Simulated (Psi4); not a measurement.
# PBE/def2-SVP (core potential, sweep point 2) run of RbLi (SMILES [Li][Rb])

What is the energy change on altering one bond length of RbLi at PBE/def2-SVP (core potential, sweep point 2)? The job is set up through a Python script.

The results are computed with Psi4 1.11.

## 1. The structure to begin with

The species is RbLi (2 atoms), meant as a singlet with charge 0. SMILES: `[Li][Rb]`. The shape comes from GFN2-xTB, which is rough for such elements, and wasn't checked as a minimum.

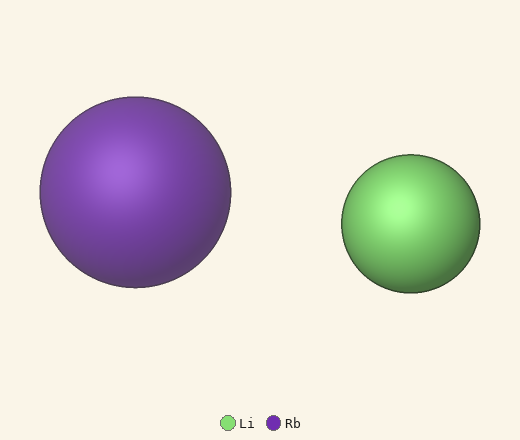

Viewed from a chosen angle; lithium green, rubidium purple.

## 2. A single-point energy at PBE/def2-SVP (core potential, sweep point 2)

job.py

```python
import psi4

psi4.set_memory('1600 MB')
psi4.set_num_threads(1)
psi4.set_output_file('psi4.out', False)

molecule = psi4.geometry("""
Li     0.000000     0.000000     0.000000
Rb     0.000000     0.000000     3.150370
symmetry c1
""")

options = {'puream': True, 'scf_type': 'pk', 'dft_radial_points': 99, 'dft_spherical_points': 590}
psi4.set_options(options)

result = psi4.energy("pbe/def2-SVP")
print(f'pbe/def2-SVP energy: {result:.10f} Eh')
```

The run is started by

```sh
python job.py
```

psi4.out (excerpt; [...] marks lines left out):

```text
[...]
    !!!  WARNING: ECP capability is in beta. Please check occupations closely.  !!!
[...]
  Running in c1 symmetry.
[...]
  Nuclear repulsion =    4.535271948402886
[...]
  Multiplicity = 1
[...]
  Nalpha       = 6
  Nbeta        = 6
[...]
    Number of basis functions: 33
[...]
   @RKS iter   1:   -31.50675609052875   -4.27369e-01   6.56904e-03 ADIIS/DIIS
[...]
   @RKS iter   8:   -31.55731469329990   -6.61108e-09   2.16491e-07 DIIS
[...]
    Orbital Energies [Eh]
    ---------------------
    Doubly Occupied:
       1A     -1.856847     2A     -1.182007     3A     -0.584890
       4A     -0.584439     5A     -0.584439     6A     -0.104219
[...]
  @RKS Final Energy:   -31.55731469329990
   => Energetics <=
    Nuclear Repulsion Energy =              4.5352719484028858
    One-Electron Energy =                 -58.4624039328513447
    Two-Electron Energy =                  27.8958356872018349
    DFT Exchange-Correlation Energy =      -5.5260183960532769
    Empirical Dispersion Energy =           0.0000000000000000
    VV10 Nonlocal Energy =                  0.0000000000000000
    Total Energy =                        -31.5573146932999009
[...]
 Multipole Moments:
 ------------------------------------------------------------------------------------
     Multipole            Electronic (a.u.)      Nuclear  (a.u.)        Total (a.u.)
 ------------------------------------------------------------------------------------
 L = 1.  Multiply by 2.5417464519 to convert [e a0] to [Debye]
 Dipole X            :         -0.0000012            0.0000000           -0.0000012
 Dipole Y            :          0.0000303            0.0000000            0.0000303
 Dipole Z            :         13.4894018          -12.4076481            1.0817537
 Magnitude           :                                                    1.0817537
[...]
```

The script printed:

```text
pbe/def2-SVP energy: -31.5573146933 Eh
```

Wall time 2.6 s (1 thread of AMD EPYC 9R14 (Zen 4), shared host); peak memory 0.3 GiB.

## 3. The distorted shape at the same level

run.py

```python
import psi4

psi4.set_memory('1600 MB')
psi4.set_num_threads(1)
psi4.core.set_output_file('lirb.out', False)

molecule = psi4.geometry("""
Li     0.000000     0.000000    -1.575230
Rb     0.000000     0.000000     3.150370
symmetry c1
""")

psi4.set_options({
    'puream': True,
    'scf_type': 'pk',
    'dft_radial_points': 99,
    'dft_spherical_points': 590,
})

e, wfn = psi4.energy("pbe/def2-SVP", return_wfn=True)
print(f'total energy {e:.8f} hartree = {e * 27.211386:.5f} eV')
for k, v in sorted(psi4.core.scalar_variables().items()):
    print(f'{k:45s} {v:18.10f}')
```

The run is started by

```sh
python run.py
```

lirb.out:

```text
[...]
    !!!  WARNING: ECP capability is in beta. Please check occupations closely.  !!!
[...]
  Running in c1 symmetry.
[...]
  Nuclear repulsion =    3.023485840547232
[...]
  Multiplicity = 1
[...]
  Nalpha       = 6
  Nbeta        = 6
[...]
    Number of basis functions: 33
[...]
   @RKS iter   1:   -31.48927955746889   -4.54623e-01   6.42966e-03 DIIS/ADIIS
[...]
   @RKS iter  10:   -31.55027215953498   -3.03506e-07   2.39878e-07 DIIS
[...]
    Orbital Energies [Eh]
    ---------------------
    Doubly Occupied:
       1A     -1.869697     2A     -1.194238     3A     -0.596724
       4A     -0.596724     5A     -0.594509     6A     -0.096854
[...]
  @RKS Final Energy:   -31.55027215953498
   => Energetics <=
    Nuclear Repulsion Energy =              3.0234858405472322
    One-Electron Energy =                 -55.3456104722391231
    Two-Electron Energy =                  26.2619324295363867
    DFT Exchange-Correlation Energy =      -5.4900799573794750
    Empirical Dispersion Energy =           0.0000000000000000
    VV10 Nonlocal Energy =                  0.0000000000000000
    Total Energy =                        -31.5502721595349804
[...]
 Multipole Moments:
 ------------------------------------------------------------------------------------
     Multipole            Electronic (a.u.)      Nuclear  (a.u.)        Total (a.u.)
 ------------------------------------------------------------------------------------
 L = 1.  Multiply by 2.5417464519 to convert [e a0] to [Debye]
 Dipole X            :         -0.0000288            0.0000000           -0.0000288
 Dipole Y            :          0.0000008            0.0000000            0.0000008
 Dipole Z            :         20.1118328          -18.6116493            1.5001834
 Magnitude           :                                                    1.5001834
[...]
```

On the terminal:

```text
total energy -31.55027216 hartree = -858.52663 eV
CURRENT ENERGY                                    -31.5502721595
CURRENT REFERENCE ENERGY                          -31.5502721595
DD SOLVATION ENERGY                                 0.0000000000
DFT FUNCTIONAL TOTAL ENERGY                       -31.5502721595
DFT TOTAL ENERGY                                  -31.5502721595
DFT VV10 ENERGY                                     0.0000000000
DFT XC ENERGY                                      -5.4900799574
GRID ELECTRONS ALPHA                                6.0000000358
GRID ELECTRONS BETA                                 6.0000000358
GRID ELECTRONS TOTAL                               12.0000000717
NUCLEAR REPULSION ENERGY                            3.0234858405
ONE-ELECTRON ENERGY                               -55.3456104722
PCM POLARIZATION ENERGY                             0.0000000000
PE ENERGY                                           0.0000000000
SCF ITERATION ENERGY                              -31.5502721595
SCF ITERATIONS                                     10.0000000000
SCF TOTAL ENERGY                                  -31.5502721595
TWO-ELECTRON ENERGY                                26.2619324295
XC GRID RADIAL POINTS                              99.0000000000
XC GRID SPHERICAL POINTS                          590.0000000000
XC GRID TOTAL POINTS                           111142.0000000000
```

Wall time 2.8 s (1 thread of AMD EPYC 9R14 (Zen 4), shared host); peak memory 0.3 GiB.

## 4. Summary of results

Level: PBE/def2-SVP (core potential, sweep point 2).

| quantity | value |
| --- | --- |
| first shape: total energy | -31.55731 Eh |
| first shape: dipole moment | 2.75 D |
| first shape: HOMO energy | -2.84 eV |
| first shape: LUMO energy | -1.60 eV |
| first shape: HOMO–LUMO gap | 1.24 eV |
| distorted shape: total energy | -31.55027 Eh |
| distorted shape: dipole moment | 3.81 D |
| distorted shape: HOMO energy | -2.64 eV |
| distorted shape: LUMO energy | -1.99 eV |
| distorted shape: HOMO–LUMO gap | 0.64 eV |
| energy change with the Li1–Rb2 bond stretched from 3.150 to 4.726 Å | 0.192 eV |

**Reading.** With the Li1–Rb2 bond stretched from 3.150 to 4.726 Å the energy rises by 0.19 eV (18.5 kJ/mol). The first shape isn't relaxed at this level, so the change isn't measured from a minimum. A restricted reference can't describe the breaking bond well at this length.
